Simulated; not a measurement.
# A thicker film of SrGeO3 (001), SrO faces from two thinner ones

In a field along its normal an insulating film takes a dipole p. Written as a length, p/(ε₀AE), it should grow by 1 − 1/ε for each ångström added.

How it was computed: unnamed code, plane waves with PAW datasets (the program's set soft_2), PBEsol; perovskite films relaxed at a bulk in-plane lattice constant near the measured one, then held in weak fields of both signs with a dipole correction (A is the cell's area, E the outer field).

| run | distance between the outer atoms (Å) | p/(ε₀AE) (Å) |
| --- | --- | --- |
| 2 units | 7.622 | 8.155 |
| 3 units | 11.430 | 11.176 |
| 5 units | 19.043 | ? |

Q: Estimate the withheld value from the rows shown.

Two rows fix a line: slope = (11.176 − 8.155) / (11.430 − 7.622) = 0.7933, intercept 2.1085. That slope means ε = 1/(1 − 0.7933) = 4.84. At 19.043 it gives 0.7933 × 19.043 + 2.1085 = 17.215 Å, beyond the rows fitted. Rounding of the rows alone allows about ±0.004 Å there; two rows can't show whether the line holds.

The run itself gives 17.247 Å: a miss of +0.032 Å, or 0.2 % of the value. The length is met to within 1 %, though ε is more sensitive than the length: the two thickest films give ε = 4.94.

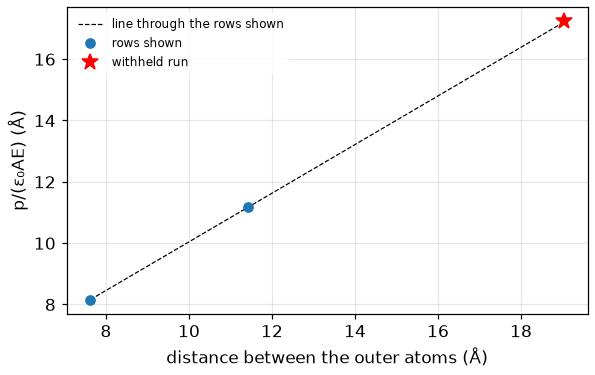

The fit and the withheld run.

Caveats: This is the electronic response alone. A unit is one step of the cut along the normal (a plane, a pair of planes or a cell), and the layers relax along it, away from their bulk spacing where the functional's lattice constant differs from the one held.

Wall times in the study that this comes from, which may hold more runs than are used here (PBEsol, k-mesh 10×10×1, cutoff 420 eV), all on 4 threads of Arm Neoverse V1, shared host:

| run | formula | atoms | runs | wall time |
| --- | --- | --- | --- | --- |
| relaxation of atoms | Sr3Ge2O7 | 12 | 3 | 82 s to 2.4 min each |
| SCF | Sr3Ge2O7 | 12 | 2 | 28 to 29 s each |
| relaxation of atoms | Sr4Ge3O10 | 17 | 1 | 3.9 min |
| SCF | Sr4Ge3O10 | 17 | 2 | 50 s each |
| relaxation of atoms and DOS | Sr6Ge5O16 | 27 | 1 | 11 min |
| SCF | Sr6Ge5O16 | 27 | 2 | 2.1 min each |
| relaxation of atoms | Sr6Ge5O16 | 27 | 2 | 5.9 to 6 min each |
